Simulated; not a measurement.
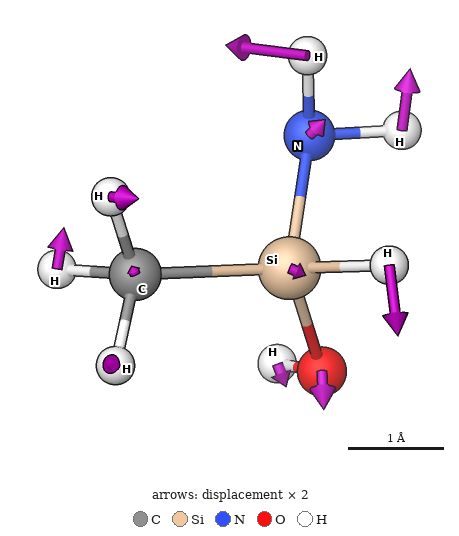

This is a relaxation of CH7NOSi (coarse preliminary run). The starting structure is drawn; purple arrows show the displacements, 2 times their true length. The two geometries are superimposed by the best rigid fit.

A ball-and-stick model, seen from a free direction.

The start comes from a force field.

Method: RKS PBE-D4/def2-SVP. (force threshold 0.03 eV/Å; at most 200 steps)

**Describe the change and its energy.**

An H atom moves most after the best rigid fit: 0.52 Å. By element the largest moves are H 0.52 Å, O 0.22 Å, N 0.13 Å, Si 0.10 Å, C 0.05 Å. Some distances before and after: C–Si 1.771 → 1.883 Å, N–Si 1.666 → 1.744 Å, H–O 0.918 → 0.974 Å, H–Si 1.455 → 1.505 Å. Among the angles between lasting bonds that change: N–Si–H 104.9° → 115.9°, Si–N–H 109.4° → 120.1°, H–N–H 99.7° → 110.2°. The energy falls by 76.6 kJ/mol in 9 accepted moves (10 points after the start). Largest force component: 3.4 eV/Å at the start, 0.0065 eV/Å at the end. The line search rejected the trial step at point 7 of the run, counted from 0.

Run time: a run of the calculation behind this (11 atoms in its input) needed 19 s of wall time on 2 threads (processor not recorded). The program was a development build.
